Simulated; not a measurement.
# CH3Al: single-point calculation

CH3Al, SMILES C[Al], computed with CCSDT(Q)/DZP (Dunning-Hay), RHF.

The geometry comes from this level: PBE0-D4/def2-TZVP.

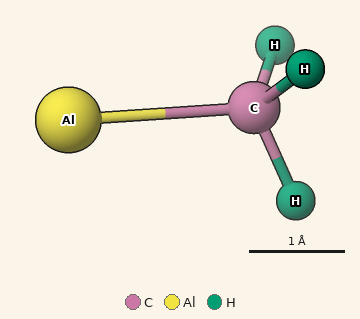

Fig. 1: The structure as given in the input (ball-and-stick view, seen at a tilt). Sticks mark near contacts.

**The input**
```yaml
crystal:
  periodic: [false, false, false]
  atoms:
    - {symbol: C, position_ang: [-0.131220, -0.057510, 0.054000]}
    - {symbol: Al, position_ang: [1.572690, 0.689240, -0.647230]}
    - {symbol: H, position_ang: [-0.230740, -1.127460, -0.171770]}
    - {symbol: H, position_ang: [-0.205100, 0.049890, 1.144270]}
    - {symbol: H, position_ang: [-1.005630, 0.445840, -0.379270]}
basis:
  gaussian:
    orbitals: DZP__Dunning-Hay_.json
    fitting: {mean_field: cc-pVTZ-jkfit, correlation: def2-SVP-rifit.json}
correlation:
  method: ccsdt_q
accuracy: high
output: {orbitals: {seedname: orbitals}}
```

Hardware: 1 thread of Arm Neoverse V2, 24 GiB of memory available, shared host.

Launch command:
```bash
dft run input.yaml --threads 1 --pin off --max-ram 3480MiB --events-out events.jsonl --progress --plain --runs-dir runs
```

**Log**
```
Functional definition: HF
  name "HF"
  exchange = exact_x
  correlation = 0
290 factors; integrals over basis functions are off by at most 1.7e-1 eV
152 factors; integrals over basis functions are off by at most 1.2e1 eV
mean field evaluation 1: about -7658.2173 eV, gradient 2.5e1 eV
mean field evaluation 2: about -7659.6431 eV, gradient 1.1e1 eV
mean field evaluation 4: about -7660.0159 eV, gradient 2.8e-1 eV
mean field evaluation 8: about -7660.0167 eV, gradient 1.6e-8 eV
mean field -7660.01672609 eV, -281.5004225381 hartree, gradient 1.6e-8 eV, S^2 0.000000; 0 other end points of the search recorded, 0 dependent functions left out; unrestricted orbitals would lower it
mean field evaluation 16: about -7660.0092 eV, gradient 1.6e-1 eV
6 core orbitals not correlated: weight in the atoms' cores, before any rotation towards them, 1.000 or more for the frozen orbitals, at most 0.000 for the correlated occupied ones
reference -7660.01672609 eV, -281.5004225381 hartree; 5, 5 occupied and 42, 42 virtual orbitals, 152 factors
second order -5.28876890 eV of doubles, -0.00000000 eV of singles
cycle   1  -5.85837990 eV  change   -5.7e-1 eV  update   7.7e-2
cycle   2  -6.27296227 eV  change   -4.1e-1 eV  update   3.5e-2
cycle   3  -6.31517582 eV  change   -4.2e-2 eV  update   1.3e-2
cycle   4  -6.29862341 eV  change    1.7e-2 eV  update   4.2e-3
cycle   5  -6.29737949 eV  change    1.2e-3 eV  update   1.8e-3
cycle   6  -6.29814192 eV  change   -7.6e-4 eV  update   5.4e-4
cycle   7  -6.29780760 eV  change    3.3e-4 eV  update   2.2e-4
cycle   8  -6.29771456 eV  change    9.3e-5 eV  update   9.5e-5
cycle   9  -6.29779025 eV  change   -7.6e-5 eV  update   3.6e-5
cycle  10  -6.29777543 eV  change    1.5e-5 eV  update   1.2e-5
cycle  11  -6.29778170 eV  change   -6.3e-6 eV  update   4.7e-6
cycle  12  -6.29778132 eV  change    3.8e-7 eV  update   1.5e-6
cycle  13  -6.29778091 eV  change    4.1e-7 eV  update   5.9e-7
cycle  14  -6.29778125 eV  change   -3.4e-7 eV  update   2.0e-7
cycle  15  -6.29778131 eV  change   -6.8e-8 eV  update   7.6e-8
cycle  16  -6.29778134 eV  change   -2.1e-8 eV  update   3.6e-8
cycle  17  -6.29778132 eV  change    2.0e-8 eV  update   2.0e-8
cycle  18  -6.29778138 eV  change   -6.4e-8 eV  update   2.5e-8
cycle  19  -6.29778140 eV  change   -2.1e-8 eV  update   1.1e-8
cycle  20  -6.29778141 eV  change   -8.5e-9 eV  update   4.3e-9
cycle  21  -6.29778141 eV  change   -1.1e-9 eV  update   1.5e-9
cycle  22  -6.29778141 eV  change   2.5e-10 eV  update  4.5e-10
perturbative correction -0.00960199 eV, -0.0003528665 hartree
Total energy: -7666.32410949 eV, -281.7322146026 hartree
```

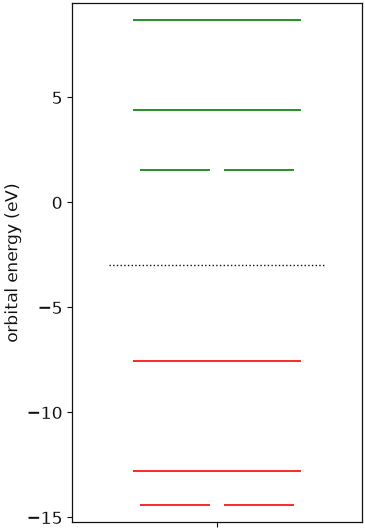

Fig. 2: Orbital energies near the frontier (SCF reference); the dotted line parts filled from empty levels, and levels within 0.02 eV of each other stand side by side. Highest filled −7.53 eV, lowest empty 1.54 eV, 9.07 eV apart.

**Summary**

| quantity | value |
| --- | --- |
| outcome | converged |
| total energy | −281.732215 hartree |
| SCF energy | −281.500423 hartree |
| MP2 energy | −281.694781 hartree |
| correlation energy | −0.231792 hartree |
| basis functions | 53 |
| T1 diagnostic | 0.011 |
| SCF solution under orbital rotations | stable within restricted orbitals |
| HOMO of the SCF reference | −7.53 eV |
| LUMO of the SCF reference | 1.54 eV |
| wall time | 13 s |
| peak memory | 0.36 GiB |
